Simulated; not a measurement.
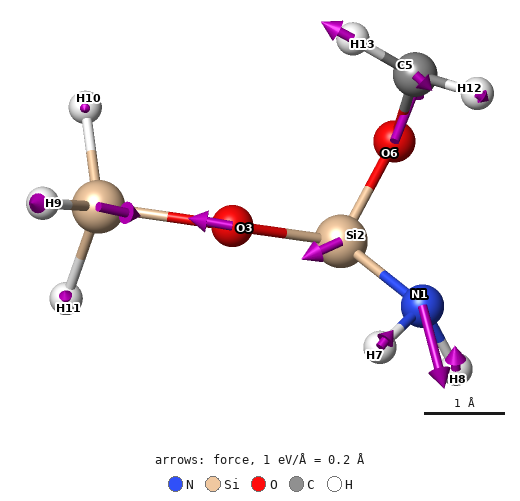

Starting geometry of CH$_{7}$NO$_{2}$Si$_{2}$ with the computed forces as purple arrows. The picture is a ball-and-stick view, seen face on.

The run was meant to prepare an end point of a later path (inversion) calculation, from a guessed geometry; whether the relaxed structure still is that end point isn't judged here.

Method: RHF/def2-SVP.

The input:
```yaml
crystal:
  periodic: [false, false, false]
  atoms:
    - { symbol: "N", position_ang: [-1.6275, 0.6268, -1.2952] }
    - { symbol: Si, position_ang: [-0.9838, -0.3019, -0.0999] }
    - { symbol: O, position_ang: [0.5658, -0.5428, -0.5254] }
    - { symbol: Si, position_ang: [1.8308, -1.6842, -0.2512] }
    - { symbol: C, position_ang: [-0.6613, 1.439, 1.4118] }
    - { symbol: O, position_ang: [-1.3174, 0.2408, 1.3499] }
    - { symbol: H, position_ang: [-1.07596, 0.51989, -2.16905] }
    - { symbol: H, position_ang: [-2.54087, 0.20862, -1.58941] }
    - { symbol: H, position_ang: [2.9817, -1.3412, -0.976] }
    - { symbol: H, position_ang: [2.0853, -1.7526, 1.2204] }
    - { symbol: H, position_ang: [1.2325, -3.0157, -0.6626] }
    - { symbol: H, position_ang: [-1.0246, 2.2753, 0.8456] }
    - { symbol: H, position_ang: [0.3753, 1.4595, 1.4282] }
basis:
  gaussian: { orbitals: def2-SVP }
hamiltonian:
  xc: hf
relax:
  f_tol: 0.015
  max_steps: 40
output:
  orbitals: {}
```

Run as
```bash
dft run input.yaml --threads 2 --pin off --max-ram 3072MiB --backend cpu --events-out ev --progress --plain --runs-dir out
```

### Is this structure relaxed? If not, where do the atoms go?

It isn't relaxed: the largest force vector, on N1, is 5.58 eV/Å. The final displacements have little in common with the starting forces (cosine between the two patterns 0.09). The energy falls by 5.176 eV in 28 accepted moves (34 points after the start). The largest force component goes from 5 to 0.011 eV/Å. The line search rejected the trial steps at points 15, 22, 23, 30, 31, 32 of the run, counted from 0. The forces were under the threshold at step 20 (counted from 0), but the run went on from there. The atom that moves furthest after the best rigid fit is H8 (0.77 Å). Largest moves by element: H 0.77 Å, Si 0.64 Å, N 0.35 Å, O 0.26 Å, C 0.22 Å. Some distances before and after: Si2–C5 2.328 → 1.800 Å, C5–O6 1.367 → 1.488 Å, O3–Si4 1.726 → 1.650 Å, Si4–H9 1.403 → 1.477 Å. New bonds form: Si2–C5 (2.33 → 1.80 Å). Among the angles between lasting bonds that change: Si2–O6–C5 103.9° → 70.3°, Si2–N1–H8 108.7° → 123.7°, Si2–O3–Si4 139.1° → 152.4°. Among other motions, torsion angles change about O3–Si4 by about 25°.

A run of the calculation behind this (13 atoms in its input) took 63 s of wall time on 2 threads of Intel Xeon Platinum 8488C (Sapphire Rapids). The host was shared with other jobs. The program was a development build.
